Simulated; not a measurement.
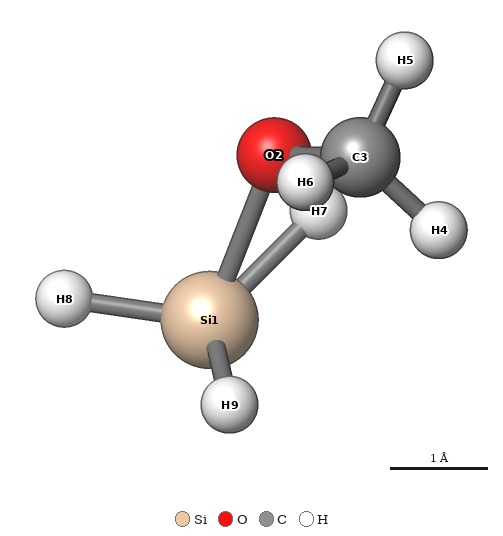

*The input geometry (ball-and-stick view, seen at a tilt; atoms are numbered from 1 in the order of the input).*

Bond lengths as drawn: C–H 1.11 Å, C–O 1.43 Å, H–Si 1.52 to 1.65 Å and O–Si 1.94 Å.

Run report: CH$_{6}$OSi, molecular dynamics (part 1 of 3)

The run: molecular dynamics of CH$_{6}$OSi. Method and program: RKS PBE-D4/def2-SVP.

It belongs to a series of runs on one base structure; here: dynamics from the highest image of the converged band. Figures and captions count atoms from 1; the log counts them from 0 in places.

## The input
```yaml
crystal:
  periodic: [false, false, false]
  atoms:
    - { symbol: Si, position_ang: [0.164451, 0.013042, -0.406116] }
    - { symbol: O, position_ang: [0.678918, 0.279503, 1.444063] }
    - { symbol: C, position_ang: [-0.04184, -0.454543, 2.434671] }
    - { symbol: H, position_ang: [-0.133859, -1.533392, 2.171908] }
    - { symbol: H, position_ang: [0.488996, -0.368109, 3.404656] }
    - { symbol: H, position_ang: [-1.066354, -0.034774, 2.534926] }
    - { symbol: H, position_ang: [1.357699, -0.450889, 0.631937] }
    - { symbol: H, position_ang: [-0.068735, 1.433077, -0.891948] }
    - { symbol: H, position_ang: [-1.249376, -0.527915, -0.245397] }
basis:
  gaussian: { orbitals: def2-SVP }
hamiltonian:
  xc: pbe
  dispersion: d4
md:
  timestep: 0.5
  n_steps: 200
  ensemble: nve
  temperature: 100.0
  initial_velocities: maxwell_boltzmann
  seed: 7952
```

Run as:
```bash
dft run input.yaml --threads 1 --pin off --max-ram 2048MiB --backend cpu --events-out ev --progress --plain --runs-dir out
```

## Output
```
Engine: dft, aarch64-unknown-linux-gnu
Functional definition: PBE
  parameter kappa = 0.804
  parameter beta = 0.06672455060314922
  exchange = pbe_x(kappa = kappa, mu = beta*pi^2/3)
  correlation = pbe_c(beta = beta)
845 factors; their error is unknown
mean field evaluation 1: about -11038.5070 eV, gradient 4.8e1 eV
mean field evaluation 2: about -11001.8101 eV, gradient 1.3e2 eV
mean field evaluation 4: about -11043.7430 eV, gradient 1.2e1 eV
mean field evaluation 8: about -11044.0384 eV, gradient 1.8e-1 eV
mean field evaluation 16: about -11043.9876 eV, gradient 1.1e-4 eV
mean field -11043.98757826 eV, -405.8590576175 hartree, gradient 3.0e-5 eV, S^2 0.000000; 0 other end points of the search recorded, 0 dependent functions left out
the calculation of the forces begins
reference -11043.98761060 eV, -405.8590588060 hartree; 17, 17 occupied and 59, 59 virtual orbitals, 845 factors
md step     0: t =     0.00 fs  T =   100.0 K  F+E_penalty+E_count = -11044.12044718 eV  E_kin = 0.090482 eV  conserved = -11044.02996518 eV  (27 SCF iters)
these checks for a lower state are left out or cut short: starts, cluster_reference, orbital_swaps, neighbouring_geometries, increment
845 factors; their error is unknown
mean field -11043.98564588 eV, -405.8589866037 hartree, gradient 9.6e-6 eV, S^2 0.000000; 0 other end points of the search recorded, 0 dependent functions left out
the calculation of the forces begins
reference -11043.98567822 eV, -405.8589877921 hartree; 17, 17 occupied and 59, 59 virtual orbitals, 845 factors
md step     1: t =     0.50 fs  T =    97.8 K  F+E_penalty+E_count = -11044.11845364 eV  E_kin = 0.088523 eV  conserved = -11044.02993083 eV  (30 SCF iters)
[... from here on the SCF iterations and repeated set-up lines of each step are left out, up to the last step ...]
md step     2: t =     1.00 fs  T =    91.9 K  F+E_penalty+E_count = -11044.11301214 eV  E_kin = 0.083167 eV  conserved = -11044.02984530 eV  (30 SCF iters)
md step     3: t =     1.50 fs  T =    83.7 K  F+E_penalty+E_count = -11044.10545360 eV  E_kin = 0.075719 eV  conserved = -11044.02973461 eV  (30 SCF iters)
md step     4: t =     2.00 fs  T =    75.0 K  F+E_penalty+E_count = -11044.09750780 eV  E_kin = 0.067877 eV  conserved = -11044.02963046 eV  (30 SCF iters)
md step     5: t =     2.50 fs  T =    67.7 K  F+E_penalty+E_count = -11044.09079649 eV  E_kin = 0.061233 eV  conserved = -11044.02956329 eV  (30 SCF iters)
md step     6: t =     3.00 fs  T =    62.8 K  F+E_penalty+E_count = -11044.08637642 eV  E_kin = 0.056828 eV  conserved = -11044.02954817 eV  (30 SCF iters)
md step     7: t =     3.50 fs  T =    60.7 K  F+E_penalty+E_count = -11044.08449350 eV  E_kin = 0.054910 eV  conserved = -11044.02958329 eV  (30 SCF iters)
md step     8: t =     4.00 fs  T =    60.7 K  F+E_penalty+E_count = -11044.08460654 eV  E_kin = 0.054955 eV  conserved = -11044.02965124 eV  (30 SCF iters)
md step     9: t =     4.50 fs  T =    61.8 K  F+E_penalty+E_count = -11044.08565593 eV  E_kin = 0.055930 eV  conserved = -11044.02972628 eV  (30 SCF iters)
md step    10: t =     5.00 fs  T =    62.6 K  F+E_penalty+E_count = -11044.08646924 eV  E_kin = 0.056687 eV  conserved = -11044.02978227 eV  (30 SCF iters)
md step    11: t =     5.50 fs  T =    62.3 K  F+E_penalty+E_count = -11044.08617411 eV  E_kin = 0.056374 eV  conserved = -11044.02979978 eV  (30 SCF iters)
md step    12: t =     6.00 fs  T =    60.5 K  F+E_penalty+E_count = -11044.08450756 eV  E_kin = 0.054737 eV  conserved = -11044.02977075 eV  (30 SCF iters)
md step    13: t =     6.50 fs  T =    57.7 K  F+E_penalty+E_count = -11044.08194795 eV  E_kin = 0.052249 eV  conserved = -11044.02969897 eV  (30 SCF iters)
md step    14: t =     7.00 fs  T =    55.3 K  F+E_penalty+E_count = -11044.07964123 eV  E_kin = 0.050039 eV  conserved = -11044.02960228 eV  (30 SCF iters)
md step    15: t =     7.50 fs  T =    54.8 K  F+E_penalty+E_count = -11044.07911975 eV  E_kin = 0.049612 eV  conserved = -11044.02950751 eV  (30 SCF iters)
md step    16: t =     8.00 fs  T =    58.0 K  F+E_penalty+E_count = -11044.08187873 eV  E_kin = 0.052435 eV  conserved = -11044.02944347 eV  (30 SCF iters)
md step    17: t =     8.50 fs  T =    65.8 K  F+E_penalty+E_count = -11044.08892812 eV  E_kin = 0.059497 eV  conserved = -11044.02943082 eV  (30 SCF iters)
md step    18: t =     9.00 fs  T =    78.5 K  F+E_penalty+E_count = -11044.10047639 eV  E_kin = 0.071003 eV  conserved = -11044.02947343 eV  (27 SCF iters)
md step    19: t =     9.50 fs  T =    95.4 K  F+E_penalty+E_count = -11044.11587728 eV  E_kin = 0.086321 eV  conserved = -11044.02955592 eV  (30 SCF iters)
md step    20: t =    10.00 fs  T =   115.2 K  F+E_penalty+E_count = -11044.13387611 eV  E_kin = 0.104227 eV  conserved = -11044.02964917 eV  (30 SCF iters)
md step    21: t =    10.50 fs  T =   136.3 K  F+E_penalty+E_count = -11044.15306912 eV  E_kin = 0.123347 eV  conserved = -11044.02972173 eV  (30 SCF iters)
md step    22: t =    11.00 fs  T =   157.7 K  F+E_penalty+E_count = -11044.17239833 eV  E_kin = 0.142645 eV  conserved = -11044.02975312 eV  (29 SCF iters)
md step    23: t =    11.50 fs  T =   178.8 K  F+E_penalty+E_count = -11044.19148414 eV  E_kin = 0.161743 eV  conserved = -11044.02974149 eV  (29 SCF iters)
md step    24: t =    12.00 fs  T =   200.0 K  F+E_penalty+E_count = -11044.21066242 eV  E_kin = 0.180956 eV  conserved = -11044.02970681 eV  (30 SCF iters)
md step    25: t =    12.50 fs  T =   222.2 K  F+E_penalty+E_count = -11044.23069581 eV  E_kin = 0.201014 eV  conserved = -11044.02968178 eV  (30 SCF iters)
md step    26: t =    13.00 fs  T =   246.0 K  F+E_penalty+E_count = -11044.25227880 eV  E_kin = 0.222582 eV  conserved = -11044.02969661 eV  (27 SCF iters)
md step    27: t =    13.50 fs  T =   271.7 K  F+E_penalty+E_count = -11044.27557744 eV  E_kin = 0.245819 eV  conserved = -11044.02975846 eV  (28 SCF iters)
md step    28: t =    14.00 fs  T =   298.7 K  F+E_penalty+E_count = -11044.30010340 eV  E_kin = 0.270265 eV  conserved = -11044.02983800 eV  (27 SCF iters)
md step    29: t =    14.50 fs  T =   326.3 K  F+E_penalty+E_count = -11044.32510756 eV  E_kin = 0.295229 eV  conserved = -11044.02987816 eV  (27 SCF iters)
md step    30: t =    15.00 fs  T =   354.2 K  F+E_penalty+E_count = -11044.35034577 eV  E_kin = 0.320510 eV  conserved = -11044.02983607 eV  (27 SCF iters)
md step    31: t =    15.50 fs  T =   383.4 K  F+E_penalty+E_count = -11044.37661752 eV  E_kin = 0.346880 eV  conserved = -11044.02973734 eV  (27 SCF iters)
md step    32: t =    16.00 fs  T =   415.2 K  F+E_penalty+E_count = -11044.40534086 eV  E_kin = 0.375653 eV  conserved = -11044.02968825 eV  (27 SCF iters)
md step    33: t =    16.50 fs  T =   450.1 K  F+E_penalty+E_count = -11044.43707173 eV  E_kin = 0.407272 eV  conserved = -11044.02980022 eV  (27 SCF iters, 3 dispersion substeps)
md step    34: t =    17.00 fs  T =   486.3 K  F+E_penalty+E_count = -11044.47006204 eV  E_kin = 0.439988 eV  conserved = -11044.03007383 eV  (27 SCF iters, 3 dispersion substeps)
md step    35: t =    17.50 fs  T =   519.4 K  F+E_penalty+E_count = -11044.50036755 eV  E_kin = 0.469990 eV  conserved = -11044.03037762 eV  (27 SCF iters, 3 dispersion substeps)
md step    36: t =    18.00 fs  T =   545.1 K  F+E_penalty+E_count = -11044.52379825 eV  E_kin = 0.493251 eV  conserved = -11044.03054711 eV  (27 SCF iters, 3 dispersion substeps)
md step    37: t =    18.50 fs  T =   561.2 K  F+E_penalty+E_count = -11044.53829141 eV  E_kin = 0.507785 eV  conserved = -11044.03050656 eV  (28 SCF iters, 3 dispersion substeps)
md step    38: t =    19.00 fs  T =   568.8 K  F+E_penalty+E_count = -11044.54499246 eV  E_kin = 0.514691 eV  conserved = -11044.03030159 eV  (26 SCF iters, 3 dispersion substeps)
md step    39: t =    19.50 fs  T =   572.0 K  F+E_penalty+E_count = -11044.54755644 eV  E_kin = 0.517513 eV  conserved = -11044.03004297 eV  (28 SCF iters, 3 dispersion substeps)
md step    40: t =    20.00 fs  T =   575.4 K  F+E_penalty+E_count = -11044.55044763 eV  E_kin = 0.520612 eV  conserved = -11044.02983516 eV  (27 SCF iters, 3 dispersion substeps)
md step    41: t =    20.50 fs  T =   583.1 K  F+E_penalty+E_count = -11044.55729927 eV  E_kin = 0.527562 eV  conserved = -11044.02973697 eV  (27 SCF iters, 3 dispersion substeps)
md step    42: t =    21.00 fs  T =   597.0 K  F+E_penalty+E_count = -11044.56994248 eV  E_kin = 0.540181 eV  conserved = -11044.02976126 eV  (28 SCF iters, 3 dispersion substeps)
md step    43: t =    21.50 fs  T =   617.0 K  F+E_penalty+E_count = -11044.58814761 eV  E_kin = 0.558256 eV  conserved = -11044.02989202 eV  (28 SCF iters, 3 dispersion substeps)
md step    44: t =    22.00 fs  T =   640.7 K  F+E_penalty+E_count = -11044.60984082 eV  E_kin = 0.579741 eV  conserved = -11044.03009942 eV  (27 SCF iters, 3 dispersion substeps)
md step    45: t =    22.50 fs  T =   664.5 K  F+E_penalty+E_count = -11044.63158010 eV  E_kin = 0.601239 eV  conserved = -11044.03034114 eV  (27 SCF iters, 3 dispersion substeps)
md step    46: t =    23.00 fs  T =   683.8 K  F+E_penalty+E_count = -11044.64926504 eV  E_kin = 0.618714 eV  conserved = -11044.03055142 eV  (27 SCF iters, 3 dispersion substeps)
md step    47: t =    23.50 fs  T =   694.7 K  F+E_penalty+E_count = -11044.65921413 eV  E_kin = 0.628576 eV  conserved = -11044.03063778 eV  (28 SCF iters, 3 dispersion substeps)
md step    48: t =    24.00 fs  T =   695.3 K  F+E_penalty+E_count = -11044.65963135 eV  E_kin = 0.629124 eV  conserved = -11044.03050757 eV  (28 SCF iters, 3 dispersion substeps)
md step    49: t =    24.50 fs  T =   687.3 K  F+E_penalty+E_count = -11044.65198717 eV  E_kin = 0.621839 eV  conserved = -11044.03014806 eV  (28 SCF iters, 3 dispersion substeps)
md step    50: t =    25.00 fs  T =   675.8 K  F+E_penalty+E_count = -11044.64115079 eV  E_kin = 0.611445 eV  conserved = -11044.02970553 eV  (27 SCF iters, 3 dispersion substeps)
md step    51: t =    25.50 fs  T =   667.3 K  F+E_penalty+E_count = -11044.63321519 eV  E_kin = 0.603768 eV  conserved = -11044.02944759 eV  (27 SCF iters, 3 dispersion substeps)
md step    52: t =    26.00 fs  T =   665.4 K  F+E_penalty+E_count = -11044.63166479 eV  E_kin = 0.602099 eV  conserved = -11044.02956577 eV  (27 SCF iters, 3 dispersion substeps)
md step    53: t =    26.50 fs  T =   668.3 K  F+E_penalty+E_count = -11044.63469598 eV  E_kin = 0.604706 eV  conserved = -11044.02999030 eV  (27 SCF iters, 3 dispersion substeps)
md step    54: t =    27.00 fs  T =   669.5 K  F+E_penalty+E_count = -11044.63622812 eV  E_kin = 0.605789 eV  conserved = -11044.03043919 eV  (28 SCF iters, 3 dispersion substeps)
md step    55: t =    27.50 fs  T =   662.3 K  F+E_penalty+E_count = -11044.62993176 eV  E_kin = 0.599283 eV  conserved = -11044.03064898 eV  (28 SCF iters, 3 dispersion substeps)
md step    56: t =    28.00 fs  T =   643.8 K  F+E_penalty+E_count = -11044.61306499 eV  E_kin = 0.582525 eV  conserved = -11044.03053953 eV  (28 SCF iters, 3 dispersion substeps)
md step    57: t =    28.50 fs  T =   616.1 K  F+E_penalty+E_count = -11044.58770367 eV  E_kin = 0.557500 eV  conserved = -11044.03020347 eV  (27 SCF iters, 3 dispersion substeps)
md step    58: t =    29.00 fs  T =   585.3 K  F+E_penalty+E_count = -11044.55938880 eV  E_kin = 0.529584 eV  conserved = -11044.02980470 eV  (28 SCF iters, 3 dispersion substeps)
md step    59: t =    29.50 fs  T =   558.3 K  F+E_penalty+E_count = -11044.53461486 eV  E_kin = 0.505123 eV  conserved = -11044.02949215 eV  (28 SCF iters, 3 dispersion substeps)
md step    60: t =    30.00 fs  T =   540.6 K  F+E_penalty+E_count = -11044.51847429 eV  E_kin = 0.489114 eV  conserved = -11044.02936067 eV  (28 SCF iters, 3 dispersion substeps)
md step    61: t =    30.50 fs  T =   534.6 K  F+E_penalty+E_count = -11044.51311675 eV  E_kin = 0.483672 eV  conserved = -11044.02944426 eV  (28 SCF iters, 3 dispersion substeps)
md step    62: t =    31.00 fs  T =   538.7 K  F+E_penalty+E_count = -11044.51718261 eV  E_kin = 0.487462 eV  conserved = -11044.02972077 eV  (28 SCF iters, 3 dispersion substeps)
md step    63: t =    31.50 fs  T =   548.2 K  F+E_penalty+E_count = -11044.52616076 eV  E_kin = 0.496043 eV  conserved = -11044.03011756 eV  (28 SCF iters, 3 dispersion substeps)
md step    64: t =    32.00 fs  T =   556.0 K  F+E_penalty+E_count = -11044.53358714 eV  E_kin = 0.503073 eV  conserved = -11044.03051416 eV  (28 SCF iters, 3 dispersion substeps)
md step    65: t =    32.50 fs  T =   555.1 K  F+E_penalty+E_count = -11044.53300516 eV  E_kin = 0.502251 eV  conserved = -11044.03075383 eV  (28 SCF iters, 3 dispersion substeps)
md step    66: t =    33.00 fs  T =   541.3 K  F+E_penalty+E_count = -11044.52044463 eV  E_kin = 0.489756 eV  conserved = -11044.03068850 eV  (28 SCF iters, 3 dispersion substeps)
md step    67: t =    33.50 fs  T =   515.4 K  F+E_penalty+E_count = -11044.49666251 eV  E_kin = 0.466389 eV  conserved = -11044.03027352 eV  (27 SCF iters, 3 dispersion substeps)
md step    68: t =    34.00 fs  T =   484.1 K  F+E_penalty+E_count = -11044.46771203 eV  E_kin = 0.438046 eV  conserved = -11044.02966580 eV  (28 SCF iters, 3 dispersion substeps)
md step    69: t =    34.50 fs  T =   456.8 K  F+E_penalty+E_count = -11044.44250136 eV  E_kin = 0.413304 eV  conserved = -11044.02919715 eV  (28 SCF iters, 3 dispersion substeps)
md step    70: t =    35.00 fs  T =   440.7 K  F+E_penalty+E_count = -11044.42789266 eV  E_kin = 0.398740 eV  conserved = -11044.02915227 eV  (28 SCF iters, 3 dispersion substeps)
md step    71: t =    35.50 fs  T =   436.6 K  F+E_penalty+E_count = -11044.42457595 eV  E_kin = 0.395049 eV  conserved = -11044.02952732 eV  (29 SCF iters, 3 dispersion substeps)
md step    72: t =    36.00 fs  T =   438.8 K  F+E_penalty+E_count = -11044.42709522 eV  E_kin = 0.397053 eV  conserved = -11044.03004222 eV  (29 SCF iters, 3 dispersion substeps)
md step    73: t =    36.50 fs  T =   439.3 K  F+E_penalty+E_count = -11044.42787341 eV  E_kin = 0.397485 eV  conserved = -11044.03038806 eV  (29 SCF iters, 3 dispersion substeps)
md step    74: t =    37.00 fs  T =   432.5 K  F+E_penalty+E_count = -11044.42177765 eV  E_kin = 0.391346 eV  conserved = -11044.03043125 eV  (29 SCF iters, 3 dispersion substeps)
md step    75: t =    37.50 fs  T =   417.8 K  F+E_penalty+E_count = -11044.40823224 eV  E_kin = 0.378010 eV  conserved = -11044.03022232 eV  (29 SCF iters, 3 dispersion substeps)
md step    76: t =    38.00 fs  T =   398.6 K  F+E_penalty+E_count = -11044.39058122 eV  E_kin = 0.360687 eV  conserved = -11044.02989392 eV  (29 SCF iters, 3 dispersion substeps)
md step    77: t =    38.50 fs  T =   380.8 K  F+E_penalty+E_count = -11044.37408910 eV  E_kin = 0.344514 eV  conserved = -11044.02957553 eV  (27 SCF iters, 3 dispersion substeps)
md step    78: t =    39.00 fs  T =   369.7 K  F+E_penalty+E_count = -11044.36388197 eV  E_kin = 0.334520 eV  conserved = -11044.02936167 eV  (29 SCF iters, 3 dispersion substeps)
md step    79: t =    39.50 fs  T =   369.2 K  F+E_penalty+E_count = -11044.36339397 eV  E_kin = 0.334084 eV  conserved = -11044.02931025 eV  (29 SCF iters, 3 dispersion substeps)
md step    80: t =    40.00 fs  T =   380.1 K  F+E_penalty+E_count = -11044.37340539 eV  E_kin = 0.343961 eV  conserved = -11044.02944402 eV  (29 SCF iters, 3 dispersion substeps)
md step    81: t =    40.50 fs  T =   400.0 K  F+E_penalty+E_count = -11044.39169460 eV  E_kin = 0.361955 eV  conserved = -11044.02973923 eV  (29 SCF iters, 3 dispersion substeps)
md step    82: t =    41.00 fs  T =   423.7 K  F+E_penalty+E_count = -11044.41347656 eV  E_kin = 0.383369 eV  conserved = -11044.03010719 eV  (29 SCF iters, 3 dispersion substeps)
md step    83: t =    41.50 fs  T =   444.8 K  F+E_penalty+E_count = -11044.43286067 eV  E_kin = 0.402465 eV  conserved = -11044.03039552 eV  (29 SCF iters, 3 dispersion substeps)
md step    84: t =    42.00 fs  T =   458.4 K  F+E_penalty+E_count = -11044.44523885 eV  E_kin = 0.414798 eV  conserved = -11044.03044132 eV  (29 SCF iters, 3 dispersion substeps)
md step    85: t =    42.50 fs  T =   463.7 K  F+E_penalty+E_count = -11044.44972043 eV  E_kin = 0.419533 eV  conserved = -11044.03018736 eV  (29 SCF iters, 3 dispersion substeps)
md step    86: t =    43.00 fs  T =   464.3 K  F+E_penalty+E_count = -11044.44989528 eV  E_kin = 0.420111 eV  conserved = -11044.02978417 eV  (29 SCF iters, 3 dispersion substeps)
md step    87: t =    43.50 fs  T =   466.4 K  F+E_penalty+E_count = -11044.45156301 eV  E_kin = 0.422032 eV  conserved = -11044.02953103 eV  (29 SCF iters, 3 dispersion substeps)
md step    88: t =    44.00 fs  T =   473.9 K  F+E_penalty+E_count = -11044.45841162 eV  E_kin = 0.428779 eV  conserved = -11044.02963255 eV  (29 SCF iters, 3 dispersion substeps)
md step    89: t =    44.50 fs  T =   485.3 K  F+E_penalty+E_count = -11044.46910649 eV  E_kin = 0.439099 eV  conserved = -11044.03000759 eV  (29 SCF iters, 3 dispersion substeps)
md step    90: t =    45.00 fs  T =   495.2 K  F+E_penalty+E_count = -11044.47842126 eV  E_kin = 0.448041 eV  conserved = -11044.03038038 eV  (29 SCF iters, 3 dispersion substeps)
md step    91: t =    45.50 fs  T =   498.0 K  F+E_penalty+E_count = -11044.48116765 eV  E_kin = 0.450635 eV  conserved = -11044.03053249 eV  (28 SCF iters, 3 dispersion substeps)
md step    92: t =    46.00 fs  T =   491.8 K  F+E_penalty+E_count = -11044.47540846 eV  E_kin = 0.444974 eV  conserved = -11044.03043439 eV  (28 SCF iters, 3 dispersion substeps)
md step    93: t =    46.50 fs  T =   478.3 K  F+E_penalty+E_count = -11044.46298532 eV  E_kin = 0.432795 eV  conserved = -11044.03019006 eV  (29 SCF iters, 3 dispersion substeps)
md step    94: t =    47.00 fs  T =   462.1 K  F+E_penalty+E_count = -11044.44801261 eV  E_kin = 0.418086 eV  conserved = -11044.02992683 eV  (29 SCF iters, 3 dispersion substeps)
md step    95: t =    47.50 fs  T =   447.8 K  F+E_penalty+E_count = -11044.43491800 eV  E_kin = 0.405186 eV  conserved = -11044.02973180 eV  (29 SCF iters, 3 dispersion substeps)
md step    96: t =    48.00 fs  T =   439.2 K  F+E_penalty+E_count = -11044.42702322 eV  E_kin = 0.397378 eV  conserved = -11044.02964515 eV  (27 SCF iters, 3 dispersion substeps)
md step    97: t =    48.50 fs  T =   437.8 K  F+E_penalty+E_count = -11044.42584335 eV  E_kin = 0.396168 eV  conserved = -11044.02967509 eV  (29 SCF iters, 3 dispersion substeps)
md step    98: t =    49.00 fs  T =   443.3 K  F+E_penalty+E_count = -11044.43091850 eV  E_kin = 0.401109 eV  conserved = -11044.02980957 eV  (29 SCF iters, 3 dispersion substeps)
md step    99: t =    49.50 fs  T =   453.1 K  F+E_penalty+E_count = -11044.44001520 eV  E_kin = 0.410001 eV  conserved = -11044.03001458 eV  (29 SCF iters, 3 dispersion substeps)
md step   100: t =    50.00 fs  T =   463.6 K  F+E_penalty+E_count = -11044.44970591 eV  E_kin = 0.419480 eV  conserved = -11044.03022564 eV  (29 SCF iters, 3 dispersion substeps)
md step   101: t =    50.50 fs  T =   470.9 K  F+E_penalty+E_count = -11044.45643341 eV  E_kin = 0.426088 eV  conserved = -11044.03034571 eV  (29 SCF iters, 3 dispersion substeps)
md step   102: t =    51.00 fs  T =   472.8 K  F+E_penalty+E_count = -11044.45803807 eV  E_kin = 0.427764 eV  conserved = -11044.03027451 eV  (29 SCF iters, 3 dispersion substeps)
md step   103: t =    51.50 fs  T =   470.0 K  F+E_penalty+E_count = -11044.45525648 eV  E_kin = 0.425273 eV  conserved = -11044.02998312 eV  (28 SCF iters, 3 dispersion substeps)
md step   104: t =    52.00 fs  T =   466.9 K  F+E_penalty+E_count = -11044.45208982 eV  E_kin = 0.422498 eV  conserved = -11044.02959184 eV  (29 SCF iters, 3 dispersion substeps)
```

The PBE-D4/def2-SVP dynamics run behind this (9 atoms in its input) took 6.3 min on one thread of Arm Neoverse V1, with a peak memory of 0.13 GiB. The host was shared, and the program was a development build.
